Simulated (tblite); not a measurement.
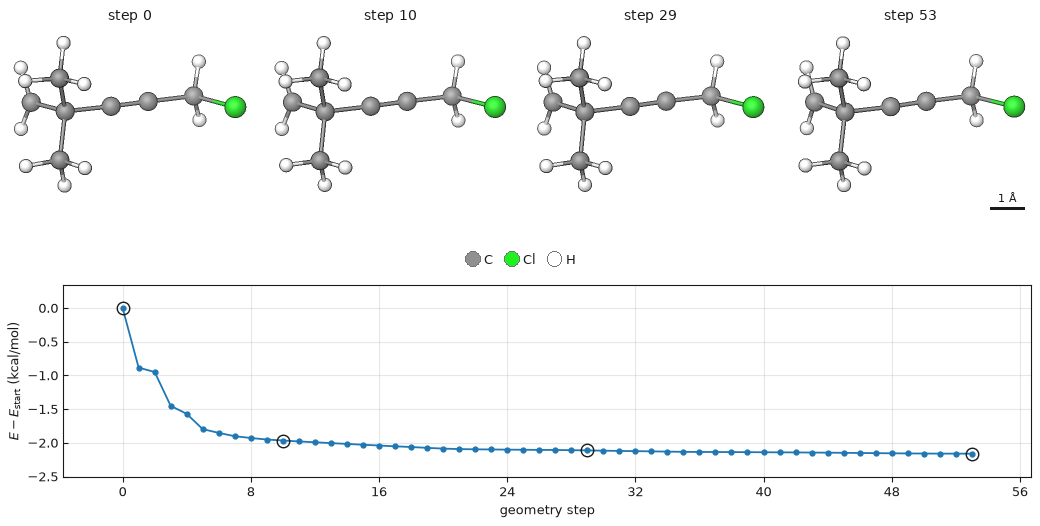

Frames of a relaxation of C7H10Cl (multiplicity 2), marked on the history of the run. Style: ball-and-stick. Shown at a tilt.

Method: GFN2-xTB geometry optimisation, gas phase in tblite 0.8.0. 

Describe the path.

The energy falls by 2.16 kcal/mol in 53 geometry steps. The largest move after the best rigid fit is that of an H atom, 0.18 Å. By element the largest moves are H 0.18 Å, C 0.11 Å, Cl 0.05 Å. Some distances before and after: C–C 1.468 → 1.438 Å, C–Cl 1.783 → 1.809 Å, C–H 1.109 → 1.088 Å, C–C 1.518 → 1.534 Å. Among the angles between lasting bonds that change: C–C–C 179.0° → 174.3°, C–C–C 179.7° → 175.0°, C–C–C 107.7° → 103.4°. Cost: 0.38 s on 1 thread of Intel(R) Xeon(R) Platinum 8488C, with other jobs on the host. From step 0 to 10: a C atom moves most (0.05 Å), energy −1.97 kcal/mol. From step 10 to 29: H atoms move most (0.08 Å), energy −0.15 kcal/mol. From step 29 to 53: an H atom moves most (0.08 Å), energy −0.05 kcal/mol.

```json
{"step": "0", "E − E(0), kcal/mol": "0.00"}
{"step": "1", "E − E(0), kcal/mol": "-0.88"}
{"step": "2", "E − E(0), kcal/mol": "-0.95"}
{"step": "3", "E − E(0), kcal/mol": "-1.45"}
{"step": "4", "E − E(0), kcal/mol": "-1.57"}
{"step": "5", "E − E(0), kcal/mol": "-1.80"}
{"step": "6", "E − E(0), kcal/mol": "-1.85"}
{"step": "7", "E − E(0), kcal/mol": "-1.90"}
{"step": "8", "E − E(0), kcal/mol": "-1.93"}
{"step": "9", "E − E(0), kcal/mol": "-1.95"}
{"step": "10", "E − E(0), kcal/mol": "-1.97"}
{"step": "12", "E − E(0), kcal/mol": "-1.99"}
{"step": "15", "E − E(0), kcal/mol": "-2.03"}
{"step": "17", "E − E(0), kcal/mol": "-2.05"}
{"step": "19", "E − E(0), kcal/mol": "-2.07"}
{"step": "21", "E − E(0), kcal/mol": "-2.09"}
{"step": "24", "E − E(0), kcal/mol": "-2.10"}
{"step": "26", "E − E(0), kcal/mol": "-2.10"}
{"step": "28", "E − E(0), kcal/mol": "-2.11"}
{"step": "30", "E − E(0), kcal/mol": "-2.12"}
{"step": "33", "E − E(0), kcal/mol": "-2.13"}
{"step": "35", "E − E(0), kcal/mol": "-2.13"}
{"step": "37", "E − E(0), kcal/mol": "-2.14"}
{"step": "39", "E − E(0), kcal/mol": "-2.14"}
{"step": "42", "E − E(0), kcal/mol": "-2.14"}
{"step": "44", "E − E(0), kcal/mol": "-2.15"}
{"step": "46", "E − E(0), kcal/mol": "-2.15"}
{"step": "48", "E − E(0), kcal/mol": "-2.15"}
{"step": "51", "E − E(0), kcal/mol": "-2.16"}
{"step": "53", "E − E(0), kcal/mol": "-2.16"}
```
